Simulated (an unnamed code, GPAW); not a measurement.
**Geometry or basis: what sets the conductance of bicyclo[2.2.2]octane-1,4-dithiol between two Au chains**

How well does bicyclo[2.2.2]octane-1,4-dithiol between two Au chains conduct once its atoms have relaxed, and how much do cheaper levels lose?

Calculated with GPAW 26.7.0 and the unnamed code; unnamed-code plane waves; relaxation of the junction with the lead ends held; PAW set soft_1, in the first sound run; inputs show where later runs differ.

## (1) The starting structure

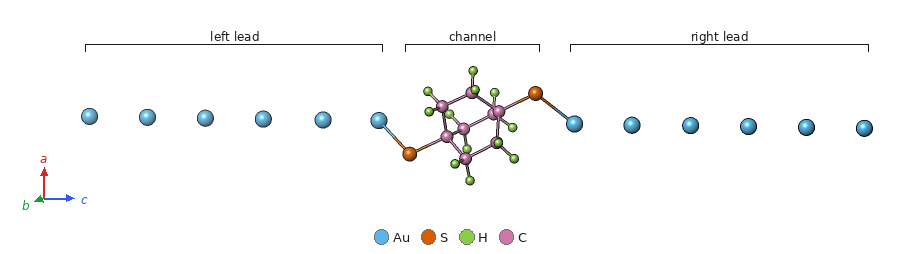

Start, viewed from the side, with the c axis across the page; gold blue, sulfur orange, hydrogen green, carbon pink.

The cell holds 34 atoms: 12 Au, 2 S, 12 H and 8 C. Cell: a = 11.386 Å, b = 12.183 Å, c = 37.382 Å, α = 90.0°, β = 90.0°, γ = 90.0°. Regions: left lead, 6 atoms (6 Au); channel, 22 atoms (2 S, 12 H and 8 C); right lead, 6 atoms (6 Au). Vacuum lies along a and b. The structure is stacked along c, and the current runs across the ab planes.

## (2) Relaxation

Transmission follows bond lengths closely, so the atoms between the held lead ends are relaxed first, from a slightly shaken start that lets symmetry break.

Contents of input.yaml:

```yaml
crystal:
  lattice:
    - [11.3858505943, 0.0, 0.0]
    - [0.0, 12.1832898042, 0.0]
    - [0.0, 0.0, 37.3823468769]
  atoms:
    - { symbol: Au, position: [0.5, 0.5, 0.0347757728] }
    - { symbol: Au, position: [0.5, 0.5, 0.1043273183] }
    - { symbol: Au, position: [0.5, 0.5, 0.1738788638] }
    - { symbol: Au, position: [0.5, 0.5, 0.2434304093] }
    - { symbol: Au, position: [0.4998948045, 0.4969029628, 0.3150476543] }
    - { symbol: Au, position: [0.501269465, 0.5015846622, 0.3823666354] }
    - { symbol: S, position: [0.3804171677, 0.5896961884, 0.4249161082] }
    - { symbol: H, position: [0.6270900092, 0.6096990013, 0.4480324884] }
    - { symbol: H, position: [0.5586153652, 0.7314693312, 0.4571875325] }
    - { symbol: H, position: [0.5240610543, 0.4253935234, 0.4623511054] }
    - { symbol: C, position: [0.5720502233, 0.6458901817, 0.4674862566] }
    - { symbol: C, position: [0.4504486579, 0.5872323796, 0.4694463134] }
    - { symbol: C, position: [0.4710721956, 0.471839691, 0.4823301718] }
    - { symbol: H, position: [0.388699309, 0.4235443058, 0.4832063441] }
    - { symbol: H, position: [0.357630724, 0.731593786, 0.4882573824] }
    - { symbol: C, position: [0.3710466238, 0.6468018622, 0.4955588743] }
    - { symbol: H, position: [0.2825931723, 0.6072927003, 0.4983640489] }
    - { symbol: H, position: [0.7093490321, 0.6069582304, 0.5021063952] }
    - { symbol: C, position: [0.6273903624, 0.6498028518, 0.503339567] }
    - { symbol: H, position: [0.646860606, 0.7350757473, 0.5124809538] }
    - { symbol: H, position: [0.6106227111, 0.4290173452, 0.5167300733] }
    - { symbol: C, position: [0.5306086541, 0.467460402, 0.5179659935] }
    - { symbol: C, position: [0.5505793203, 0.5851842779, 0.5317272219] }
    - { symbol: C, position: [0.4347476907, 0.6445569925, 0.5328449044] }
    - { symbol: H, position: [0.4754233561, 0.4237842295, 0.53799823] }
    - { symbol: H, position: [0.4414417601, 0.7290602383, 0.5400196856] }
    - { symbol: H, position: [0.3705424295, 0.6103240649, 0.5516543319] }
    - { symbol: S, position: [0.6228468283, 0.5848649341, 0.5757219628] }
    - { symbol: Au, position: [0.499386787, 0.4996058553, 0.6171468195] }
    - { symbol: Au, position: [0.4981480192, 0.4996690877, 0.686098135] }
    - { symbol: Au, position: [0.5, 0.5, 0.7565695907] }
    - { symbol: Au, position: [0.5, 0.5, 0.8261211362] }
    - { symbol: Au, position: [0.5, 0.5, 0.8956726817] }
    - { symbol: Au, position: [0.5, 0.5, 0.9652242272] }
kpoints:
  mp_grid: { grid: [1, 1, 2] }
hamiltonian:
  xc: pbe
  pseudopotentials: { kind: paw, paw: { folder: soft_1 } }
scf:
  occupations: { method: fermi_dirac, width: 0.1 }
relax:
  f_tol: 0.03
  max_steps: 80
  constraints: [{ sites: [0, 1, 2, 3, 30, 31, 32, 33] }]
```

The run is started by

```sh
dft run input.yaml --threads 4 --pin off --max-ram 8192MiB --backend cpu --events-out ev --progress --plain --runs-dir out
```

Numbers of over 12 decimals in the logs are rounded to 6 here.

The log of the run:

```text
Engine: dft, x86_64-unknown-linux-gnu
Pseudopotentials: kind: paw
Pseudopotential: Au, paw, valence charge 19, recommended cutoff 420 eV (normal), soft_1/Au.paw
Pseudopotential: S, paw, valence charge 6, recommended cutoff 420 eV (normal), soft_1/S.paw
Pseudopotential: H, paw, valence charge 1, recommended cutoff 420 eV (normal), soft_1/H.paw
Pseudopotential: C, paw, valence charge 4, recommended cutoff 420 eV (normal), soft_1/C.paw
Functional definition: PBE
  parameter kappa = 0.804
  parameter beta = 0.066725
  exchange = pbe_x(kappa = kappa, mu = beta*pi^2/3)
  correlation = pbe_c(beta = beta)
Crystal: 34 atoms, lattice volume = 5185.571 Å³
Basis set: ecut = 420 eV, 101343 PW (Γ), exchange–correlation on 160×180×500 points (8 copies of the dense FFT grid, shifted against one another)
Bands: 176, of which v1, the nominal top of the filled ones, is band 142 counted from 1 (141 counted from 0)
Symmetry: 1 space group operations
Space group: P1 (ITA 1), of the structure as read, at distance tolerance 1.7e-4 Å
k-points: 2
Non-local potential: Au, projectors of the file, l = 0: 3, l = 1: 2, l = 2: 2, l = 3: 1
Non-local potential: S, projectors of the file, l = 0: 2, l = 1: 2, l = 2: 1
Non-local potential: H, projectors of the file, l = 0: 2, l = 1: 1
Non-local potential: C, projectors of the file, l = 0: 2, l = 1: 2, l = 2: 1
PAW form: soft (Blöchl's): semilocal exchange-correlation on the pseudo side does not see the compensation charge
PAW one-centre angular grid: Au, 590 points (default); XC on 64 Gauss nodes
PAW one-centre angular grid: S, 110 points (default); XC on 64 Gauss nodes
PAW one-centre angular grid: H, 110 points (default); XC on 64 Gauss nodes
PAW one-centre angular grid: C, 110 points (default); XC on 64 Gauss nodes
Initial density: superposition of atomic densities (neutral atoms: chi_scale 0, normalization atom)
Initial wavefunctions: pseudopotential atomic-orbital guess
Functional: x = pbe(κ = 0.804, μ = 0.219515), c = pbe(β = 0.066725)
SCF iter   1: F=—  HF=-161814.953381 eV  |F-HF|=—  |Δ(HF+E_count)|=         —  Δρ=2.64e-2  dr2=4.93e1  ethr=3.10e-3  ⟨swp⟩=8.0  Hψ=1554  notcnv=0  defer=30
preconditioner: auto → LDOS  [metal: Δε(μ)=0.178 eV  Ē_g=7.556 eV  σ=0.100 eV  W_gap=0.39  n_scr=412 (ndim 8)  ℏωp=6.9 eV  f_vac=0.822  D(μ)=19.61/eV (n_scr^D=56)  β→1.0]
SCF iter   2: F=—  HF=-161816.252932 eV  |F-HF|=—  |Δ(HF+E_count)|=    1.30e0  Δρ=2.76e-2  dr2=1.44e2  ethr=3.10e-3  ⟨swp⟩=6.5  Hψ=875  notcnv=0  defer=41  recentre
SCF iter   3: F=—  HF=-161802.724841 eV  |F-HF|=—  |Δ(HF+E_count)|=    1.35e1  Δρ=8.70e-3  dr2=8.42e0  ethr=3.10e-3  ⟨swp⟩=4.0  Hψ=829  notcnv=0  defer=44
SCF iter   4: F=—  HF=-161801.317129 eV  |F-HF|=—  |Δ(HF+E_count)|=    1.41e0  Δρ=3.61e-3  dr2=2.19e0  ethr=2.96e-3  ⟨swp⟩=3.0  Hψ=610  notcnv=0  defer=45
SCF iter   5: F=—  HF=-161800.838102 eV  |F-HF|=—  |Δ(HF+E_count)|=   4.79e-1  Δρ=1.42e-3  dr2=5.54e-1  ethr=7.71e-4  ⟨swp⟩=3.0  Hψ=610  notcnv=0  defer=45
SCF iter   6: F=—  HF=-161800.725939 eV  |F-HF|=—  |Δ(HF+E_count)|=   1.12e-1  Δρ=1.04e-3  dr2=1.92e-1  ethr=1.95e-4  ⟨swp⟩=3.0  Hψ=612  notcnv=0  defer=43
SCF iter   7: F=—  HF=-161800.697768 eV  |F-HF|=—  |Δ(HF+E_count)|=   2.82e-2  Δρ=5.96e-4  dr2=6.65e-2  ethr=6.75e-5  ⟨swp⟩=2.0  Hψ=503  notcnv=0  defer=43
SCF iter   8: F=—  HF=-161800.698177 eV  |F-HF|=—  |Δ(HF+E_count)|=   4.09e-4  Δρ=2.89e-4  dr2=1.33e-2  ethr=2.34e-5  ⟨swp⟩=2.5  Hψ=514  notcnv=0  defer=43
SCF iter   9: F=—  HF=-161800.694940 eV  |F-HF|=—  |Δ(HF+E_count)|=   3.24e-3  Δρ=1.41e-4  dr2=2.58e-3  ethr=4.67e-6  ⟨swp⟩=2.0  Hψ=489  notcnv=0  defer=43
SCF iter  10: F=—  HF=-161800.694865 eV  |F-HF|=—  |Δ(HF+E_count)|=   7.55e-5  Δρ=6.10e-5  dr2=5.22e-4  ethr=9.08e-7  ⟨swp⟩=2.0  Hψ=491  notcnv=0  defer=43
SCF iter  11: F=—  HF=-161800.695004 eV  |F-HF|=—  |Δ(HF+E_count)|=   1.39e-4  Δρ=2.52e-5  dr2=7.70e-5  ethr=1.84e-7  ⟨swp⟩=2.5  Hψ=480  notcnv=0  defer=43
SCF iter  12: F=-161800.695028 eV  HF=-161800.695019 eV  |F-HF|=8.78e-6  |Δ(HF+E_count)|=   1.48e-5  Δρ=1.04e-5  dr2=9.36e-6  ethr=7.92e-9  ⟨swp⟩=5.0  Hψ=1284  notcnv=0
SCF 1 converged in 12 iterations: F = -161800.695028 eV  dr2 = 9.36e-6
  greatest PAW one-centre occupation: 1.000 electrons in one spin orbital (limit 2), on the Au atom at site 28 (counted from 0), in its partial waves of l = 0
relax step   1: F+E_penalty+E_count = -161800.69502764 eV  Δ(F+E_penalty+E_count) = +0.000e0 eV  max|allowed force component| = 2.427e0 eV/Å  Δτ_max = 0.0000 Å  (12 SCF iters, dr2 threshold 2.25e-5 eV, accepted)
Initial density: handed on by an earlier stage of this run
Initial wavefunctions: those handed on with the density
iter 1 solved again at ethr=2.04e-4 eV; its pass at ethr=3.10e-3 eV (dr2=5.79e-1 eV) is discarded
SCF iter   1: F=—  HF=-161801.472365 eV  |F-HF|=—  |Δ(HF+E_count)|=         —  Δρ=3.37e-3  dr2=5.20e-1  ethr=2.04e-4  ⟨swp⟩=1.5  Hψ=1212  notcnv=0  defer=43
preconditioner: auto → LDOS  [insulator: Δε(μ)=0.430 eV  Ē_g=7.911 eV  σ=0.100 eV  W_gap=0.59  n_scr=412 (ndim 8)  ℏωp=7.1 eV  f_vac=0.834  D(μ)=16.32/eV (n_scr^D=36)  ε∞_Penn≈1.8  β→1.0]
SCF iter   2: F=—  HF=-161801.472820 eV  |F-HF|=—  |Δ(HF+E_count)|=   4.55e-4  Δρ=1.85e-3  dr2=3.10e-1  ethr=1.83e-4  ⟨swp⟩=3.0  Hψ=594  notcnv=0  defer=43
SCF iter   3: F=—  HF=-161801.394949 eV  |F-HF|=—  |Δ(HF+E_count)|=   7.79e-2  Δρ=5.36e-4  dr2=3.40e-2  ethr=1.09e-4  ⟨swp⟩=2.0  Hψ=562  notcnv=0  defer=43
SCF iter   4: F=—  HF=-161801.388847 eV  |F-HF|=—  |Δ(HF+E_count)|=   6.10e-3  Δρ=2.11e-4  dr2=3.96e-3  ethr=1.20e-5  ⟨swp⟩=2.0  Hψ=635  notcnv=0  defer=43
SCF iter   5: F=—  HF=-161801.388930 eV  |F-HF|=—  |Δ(HF+E_count)|=   8.26e-5  Δρ=1.25e-4  dr2=1.60e-3  ethr=1.39e-6  ⟨swp⟩=2.0  Hψ=469  notcnv=0  defer=43
SCF iter   6: F=—  HF=-161801.389246 eV  |F-HF|=—  |Δ(HF+E_count)|=   3.16e-4  Δρ=8.33e-5  dr2=7.19e-4  ethr=5.65e-7  ⟨swp⟩=2.0  Hψ=444  notcnv=0  defer=43
SCF iter   7: F=—  HF=-161801.389368 eV  |F-HF|=—  |Δ(HF+E_count)|=   1.22e-4  Δρ=2.78e-5  dr2=9.32e-5  ethr=2.53e-7  ⟨swp⟩=2.0  Hψ=543  notcnv=0  defer=43
SCF iter   8: F=-161801.389384 eV  HF=-161801.389375 eV  |F-HF|=8.84e-6  |Δ(HF+E_count)|=   6.78e-6  Δρ=1.00e-5  dr2=1.16e-5  ethr=3.28e-8  ⟨swp⟩=4.0  Hψ=1088  notcnv=0
SCF 2 converged in 8 iterations: F = -161801.389384 eV  dr2 = 1.16e-5
  greatest PAW one-centre occupation: 1.000 electrons in one spin orbital (limit 2), on the Au atom at site 5 (counted from 0), in its partial waves of l = 0
relax step   2: F+E_penalty+E_count = -161801.38938353 eV  Δ(F+E_penalty+E_count) = -6.944e-1 eV  max|allowed force component| = 1.104e0 eV/Å  Δτ_max = 0.1948 Å  (8 SCF iters, dr2 threshold 1.00e-4 eV, accepted)
[...]
relax step  16: F+E_penalty+E_count = -161802.07558135 eV  Δ(F+E_penalty+E_count) = -1.092e-3 eV  max|allowed force component| = 4.435e-2 eV/Å  Δτ_max = 0.0569 Å  (8 SCF iters, dr2 threshold 1.38e-6 eV, accepted)
relax step  17: F+E_penalty+E_count = -161802.07657641 eV  Δ(F+E_penalty+E_count) = -9.951e-4 eV  max|allowed force component| = 3.628e-2 eV/Å  Δτ_max = 0.0403 Å  (6 SCF iters, dr2 threshold 1.97e-6 eV, accepted)
relax step  18: F+E_penalty+E_count = -161802.07790437 eV  Δ(F+E_penalty+E_count) = -1.328e-3 eV  max|allowed force component| = 2.345e-2 eV/Å  Δτ_max = 0.0650 Å  (9 SCF iters, accepted)
relax step  19: F+E_penalty+E_count = -161802.07917047 eV  Δ(F+E_penalty+E_count) = -1.266e-3 eV  max|allowed force component| = 3.199e-2 eV/Å  Δτ_max = 0.0923 Å  (11 SCF iters, accepted)
relax step  20: F+E_penalty+E_count = -161802.08015049 eV  Δ(F+E_penalty+E_count) = -9.800e-4 eV  max|allowed force component| = 2.682e-2 eV/Å  Δτ_max = 0.0990 Å  (11 SCF iters, accepted)
SCF iter   1: F=—  HF=-161802.095015 eV  |F-HF|=—  |Δ(HF+E_count)|=         —  Δρ=1.57e-3  dr2=6.84e-2  ethr=2.56e-4  ⟨swp⟩=3.0  Hψ=777  notcnv=0  defer=43
preconditioner: auto → LDOS  [metal: Δε(μ)=0.390 eV  Ē_g=7.914 eV  σ=0.100 eV  W_gap=0.48  n_scr=412 (ndim 8)  ℏωp=7.1 eV  f_vac=0.833  D(μ)=15.05/eV (n_scr^D=32)  β→1.0]
SCF iter   2: F=—  HF=-161802.092076 eV  |F-HF|=—  |Δ(HF+E_count)|=   2.94e-3  Δρ=5.98e-4  dr2=3.68e-2  ethr=2.41e-5  ⟨swp⟩=3.0  Hψ=729  notcnv=0  defer=43
SCF iter   3: F=—  HF=-161802.081633 eV  |F-HF|=—  |Δ(HF+E_count)|=   1.04e-2  Δρ=2.02e-4  dr2=4.92e-3  ethr=1.29e-5  ⟨swp⟩=3.0  Hψ=571  notcnv=0  defer=43
SCF iter   4: F=—  HF=-161802.080423 eV  |F-HF|=—  |Δ(HF+E_count)|=   1.21e-3  Δρ=4.72e-5  dr2=1.00e-4  ethr=1.73e-6  ⟨swp⟩=2.0  Hψ=561  notcnv=0  defer=43
SCF iter   5: F=—  HF=-161802.080240 eV  |F-HF|=—  |Δ(HF+E_count)|=   1.83e-4  Δρ=1.19e-5  dr2=7.33e-6  ethr=3.52e-8  ⟨swp⟩=3.0  Hψ=566  notcnv=0  defer=43
SCF iter   6: F=—  HF=-161802.080246 eV  |F-HF|=—  |Δ(HF+E_count)|=   6.26e-6  Δρ=4.01e-6  dr2=1.26e-6  ethr=2.58e-9  ⟨swp⟩=2.0  Hψ=494  notcnv=0  defer=43
SCF iter   7: F=—  HF=-161802.080249 eV  |F-HF|=—  |Δ(HF+E_count)|=   2.49e-6  Δρ=1.90e-6  dr2=3.40e-7  ethr=4.44e-10  ⟨swp⟩=2.0  Hψ=464  notcnv=0  defer=43
SCF iter   8: F=-161802.080250 eV  HF=-161802.080250 eV  |F-HF|=3.89e-7  |Δ(HF+E_count)|=   7.89e-7  Δρ=1.00e-6  dr2=9.98e-8  ethr=3.52e-11  ⟨swp⟩=5.0  Hψ=1289  notcnv=0
SCF 21 converged in 8 iterations: F = -161802.080250 eV  dr2 = 9.98e-8
relax step  21: F+E_penalty+E_count = -161802.08024994 eV  Δ(F+E_penalty+E_count) = -9.945e-5 eV  max|allowed force component| = 2.020e-2 eV/Å  Δτ_max = 0.0477 Å  (8 SCF iters, accepted)
SCF converged after 8 iterations
Free energy (F): -161802.080250 eV
Harris-Foulkes:  -161802.080250 eV  (|F-HF|=3.89e-7)
Internal energy: -161801.561179 eV  (E = F + TS)
E sigma→0 (E₀):  -161801.820714 eV
Entropy (-TS):   -0.519071 eV (-15.267 meV/atom)
Fermi energy:    -4.748522 eV
--- Per-component energies (eV) ---
  E_band       = -8356.010501
  E_kinetic    = 8026.763152
  E_local      = -99399.572003  (includes V_loc(G=0)·N_el)
  E_nonlocal   = 1442.357779
  E_hartree    = 45158.940959
  E_xc         = -3221.368910
  E_vxc        = -3868.931219  (∫ρ·V_xc dr)
  E_paw        = -118817.812783  (= ΣΔE_a)
  E_vpaw       = -4874.507334  (= ΣTr[D̂ρ^β])
  E_aug_tail   = 0.006745  (compensation charges beyond the density's cutoff)
  E_ewald      = 5009.123883
  E_smearing   = -0.519071  (= −TS)
  E_closure    = 0.000000  (closes the sum)
  Σ components = -161802.080250   (vs F -161802.080250, Δ=0.00e0)
--- Forces (eV/Å), atoms counted from 1 ---
  atom   1  Au    -0.00366811    -0.02457738     0.06482081
  atom   2  Au     0.00003039    -0.01640716    -0.09149228
  atom   3  Au     0.03110737     0.15604927     0.10772413
  atom   4  Au    -0.03367666    -0.11180940     0.29433269
  atom   5  Au    -0.00657553    -0.01422189     0.00338173
  atom   6  Au    -0.00101352     0.01484474     0.00657776
  atom   7  S      0.00318965    -0.00148452    -0.01356790
  atom   8  H     -0.00145963     0.00396945    -0.00038571
  atom   9  H     -0.00298622    -0.00204040    -0.00094083
  atom  10  H     -0.00289104    -0.00195150    -0.00055518
  atom  11  C      0.01460502    -0.00000073     0.01992042
  atom  12  C     -0.00492088    -0.00033405    -0.00935283
  atom  13  C      0.01374053    -0.00151215     0.01618680
  atom  14  H     -0.00393370     0.00183872    -0.00311350
  atom  15  H     -0.00270902    -0.00187559    -0.00028296
  atom  16  C      0.00565123     0.00059648     0.00672134
  atom  17  H      0.00330393    -0.00090035    -0.00248230
  atom  18  H     -0.00236486    -0.00049988     0.00404692
  atom  19  C     -0.01052506     0.00249704    -0.01982720
  atom  20  H      0.00366848    -0.00304499     0.00034574
  atom  21  H      0.00477612     0.00106258     0.00328909
  atom  22  C     -0.01285530    -0.00145468    -0.01424734
  atom  23  C     -0.00695118     0.00136547     0.01474370
  atom  24  C     -0.00666913    -0.00413721    -0.00996080
  atom  25  H      0.00297108    -0.00230983     0.00101389
  atom  26  H      0.00204072    -0.00039878    -0.00060937
  atom  27  H     -0.00000867     0.00468160    -0.00112971
  atom  28  S      0.02020233     0.00171751     0.01580412
  atom  29  Au    -0.01836952     0.00624542    -0.01777794
  atom  30  Au     0.00613273    -0.00239371    -0.00923191
  atom  31  Au     0.03956317    -0.11784366    -0.28338732
  atom  32  Au    -0.03326154     0.15486174    -0.10765738
  atom  33  Au    -0.00020217    -0.01622119     0.09210349
  atom  34  Au     0.00402510    -0.02433449    -0.06499165
  max |Σ_I F_I| component: 3.39e-5 eV/Å
--- Relaxed structure (21 steps of the walk, 21 accepted, 0 SCFs on fresh bases) ---
  F+E_penalty+E_count = -161802.08024994 eV   max|allowed force component| = 2.020e-2 eV/Å
  atoms:
    - { symbol: Au, position: [0.500000, 0.500000, 0.0347757728] }
    - { symbol: Au, position: [0.500000, 0.500000, 0.1043273183] }
    - { symbol: Au, position: [0.500000, 0.500000, 0.1738788638] }
    - { symbol: Au, position: [0.500000, 0.500000, 0.243430] }
    - { symbol: Au, position: [0.515935, 0.584771, 0.307624] }
    - { symbol: Au, position: [0.460729, 0.518903, 0.371781] }
    - { symbol: S, position: [0.369926, 0.539355, 0.425140] }
    - { symbol: H, position: [0.629199, 0.557497, 0.447287] }
    - { symbol: H, position: [0.557938, 0.682494, 0.457492] }
    - { symbol: H, position: [0.532592, 0.377331, 0.461940] }
    - { symbol: C, position: [0.571196, 0.597850, 0.466737] }
    - { symbol: C, position: [0.453065, 0.537736, 0.467966] }
    - { symbol: C, position: [0.473158, 0.419015, 0.480672] }
    - { symbol: H, position: [0.389702, 0.373848, 0.480319] }
    - { symbol: H, position: [0.355166, 0.680905, 0.485560] }
    - { symbol: C, position: [0.371373, 0.596842, 0.494927] }
    - { symbol: H, position: [0.285876, 0.555080, 0.495668] }
    - { symbol: H, position: [0.713307, 0.555327, 0.504190] }
    - { symbol: C, position: [0.627776, 0.597030, 0.504883] }
    - { symbol: H, position: [0.643883, 0.681246, 0.514119] }
    - { symbol: H, position: [0.609712, 0.374246, 0.519829] }
    - { symbol: C, position: [0.526202, 0.419314, 0.519409] }
    - { symbol: C, position: [0.546148, 0.538222, 0.531925] }
    - { symbol: C, position: [0.427916, 0.598241, 0.533061] }
    - { symbol: H, position: [0.466810, 0.377837, 0.538201] }
    - { symbol: H, position: [0.441097, 0.683003, 0.542197] }
    - { symbol: H, position: [0.370004, 0.558071, 0.552576] }
    - { symbol: S, position: [0.629330, 0.541026, 0.574733] }
    - { symbol: Au, position: [0.540122, 0.519470, 0.628288] }
    - { symbol: Au, position: [0.482427, 0.583911, 0.692352] }
    - { symbol: Au, position: [0.500000, 0.500000, 0.7565695907] }
    - { symbol: Au, position: [0.500000, 0.500000, 0.826121] }
    - { symbol: Au, position: [0.500000, 0.500000, 0.895673] }
    - { symbol: Au, position: [0.500000, 0.500000, 0.9652242272] }
```

Wall time 5.8 min (4 threads of Intel Xeon 6975P-C (Granite Rapids), shared host); peak memory 5.4 GiB; 22 min of CPU time.

Step by step:

```
step  energy less that of the first step (eV)  largest force component (eV/Å)
   1                                   0.0000                          2.4274
   2                                  -0.6944                          1.1041
   3                                  -0.8903                          0.3546
   4                                  -1.0060                          0.1588
   5                                  -1.1114                          0.1403
   6                                  -1.2002                          0.1253
   7                                  -1.2749                          0.1169
   8                                  -1.3264                          0.1467
   9                                  -1.3537                          0.1086
  10                                  -1.3674                          0.0430
  11                                  -1.3717                          0.0817
  12                                  -1.3737                          0.0691
  13                                  -1.3771                          0.0205
  14                                  -1.3771                          0.0205
  15                                  -1.3795                          0.0372
  16                                  -1.3806                          0.0444
  17                                  -1.3815                          0.0363
  18                                  -1.3829                          0.0235
  19                                  -1.3841                          0.0320
  20                                  -1.3851                          0.0268
  21                                  -1.3852                          0.0202
```

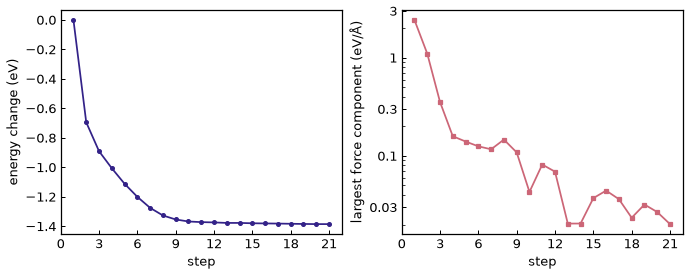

Energy and largest force along the relaxation.

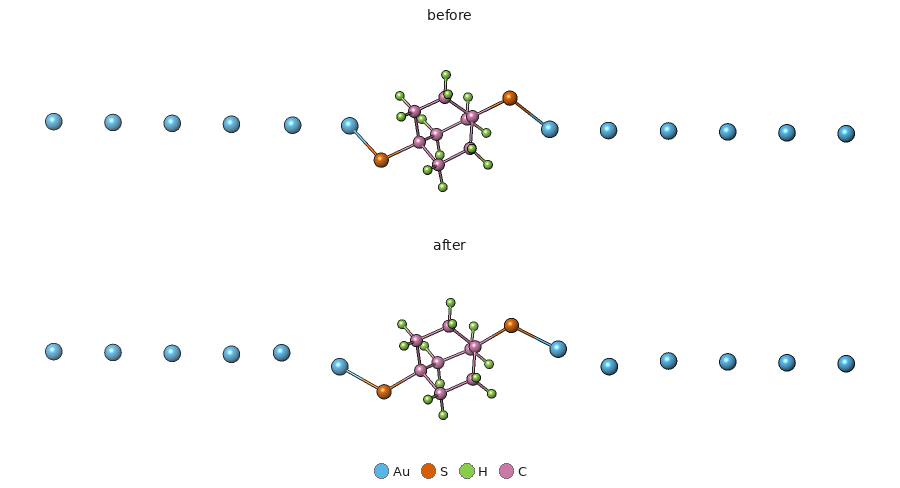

The structure before and after the relaxation, drawn at the same scale.

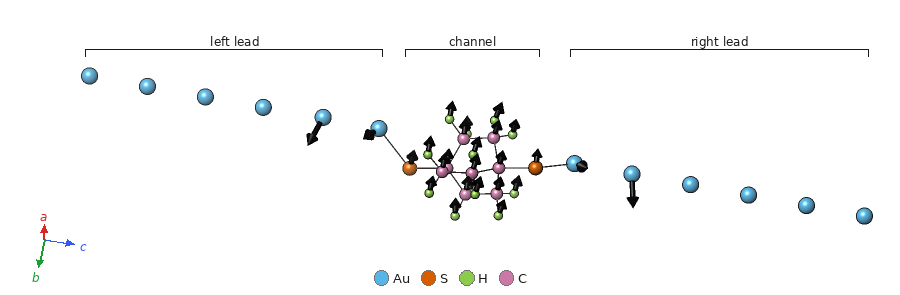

Displacements in the relaxation, exaggerated; the longest in the cell stands for 1.12 Å.

The atoms that moved most (Å):

```
atom      dx      dy      dz  length
 Au5   0.183   1.071  -0.278   1.121
Au30  -0.179   1.026   0.234   1.068
 H21  -0.010  -0.667   0.116   0.677
Au29   0.464   0.242   0.416   0.669
 H20  -0.034  -0.656   0.061   0.660
 C13   0.024  -0.644  -0.062   0.647
 C19   0.004  -0.643   0.058   0.646
 H17   0.037  -0.636  -0.101   0.645
```

Numbers from this step:

```
free energy         : -161802.0802 eV
smearing term TS    : 0.5191 eV
symmetry operations : 1
```

The relaxation lowered the energy of the cell by 1.39 eV.

(Part 1 of 4 ends here.)

[Logs are printed without paths, hosts, clocks, repeated set-up lines and the standing remarks that a program may print on its own settings, such as how far it seeks lower states.]

[Hosts, paths, dates, database ids (printed as entryN), source tags and the programs' standing remarks are cut or masked in the printed files.]
